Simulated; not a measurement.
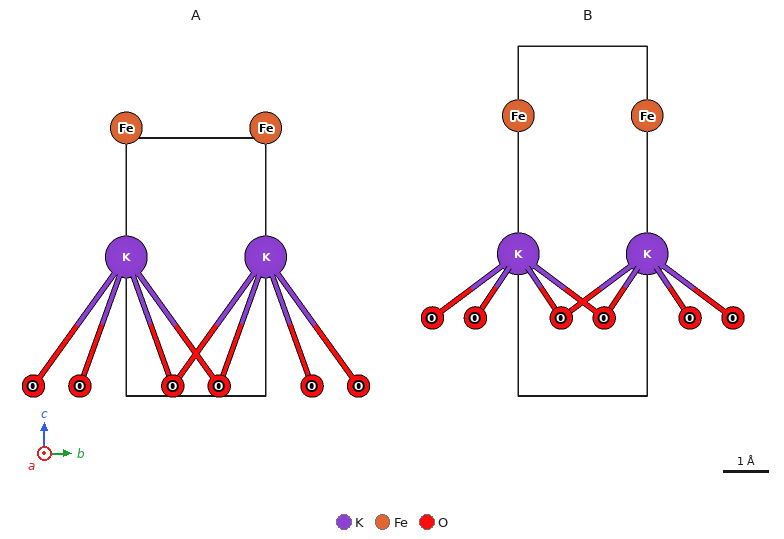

Two geometries of solid KFeO2 (a generated structure, set up in P6mm) (coarse preliminary run), drawn at one scale. One is the start of a relaxation, the other its converged end. A ball-and-stick model of the cell of the calculation, seen along the a axis.

Theory: DFT PBE, scalar-relativistic, plane waves, PAW. (plane-wave cutoff 420 eV; k-point mesh 6 × 6 × 2; occupations gaussian; smearing width 0.1 eV; collinear spin; cell and atoms relaxed; force threshold 0.04 eV/Å; at most 70 steps)

> Which one is relaxed?

Structure A is the relaxed one. After 17 accepted moves (19 points after the start) the energy has fallen by 5.613 eV per cell of the calculation. The largest force component goes from 1.6 to 0.0017 eV/Å. The pressure goes from 2.51 to 0.05 GPa. The SCF was repeated twice at an unchanged geometry on a basis and grid sized afresh for the cell, which shifted the energy by 17.4 meV per cell of the calculation at most. The Fe atom moves most relative to the cell: 1.39 Å along +c. By element the largest moves are Fe 1.39 Å, O 1.08 Å, K 0.77 Å. The drawn cell changes as follows: a = b 3.371 → 3.646 Å (+8.1 %), c 7.925 → 5.849 Å (−26.2 %); the volume changes by −13.7 %. Some distances before and after: K–O 6.758 → 3.603 Å, Fe–K 4.793 → 2.924 Å, Fe–O 3.865 → 2.105 Å, K–O 2.429 → 3.603 Å. New bonds form: Fe–O (3.87 → 2.10 Å). The space group (tolerance 0.01 Å) goes from P6mm (No. 183) to P6/mmm (No. 191). The run may lie on a higher electronic state than the lowest, so the end point isn't shown to be the ground-state structure.

Limits of the set-up: the k-point mesh is coarse for a cell with partly filled bands.

Timing: the PBE cell relaxation behind this (4 atoms in its input) took 2 min on one thread of Intel Xeon 6975P-C (Granite Rapids), with a peak memory of 0.47 GiB. Launch command: `dft run input.yaml --threads 1 --pin off --max-ram 2560MiB --backend cpu --events-out ev --progress --plain --runs-dir out`. The host was shared, and the program was a development build.
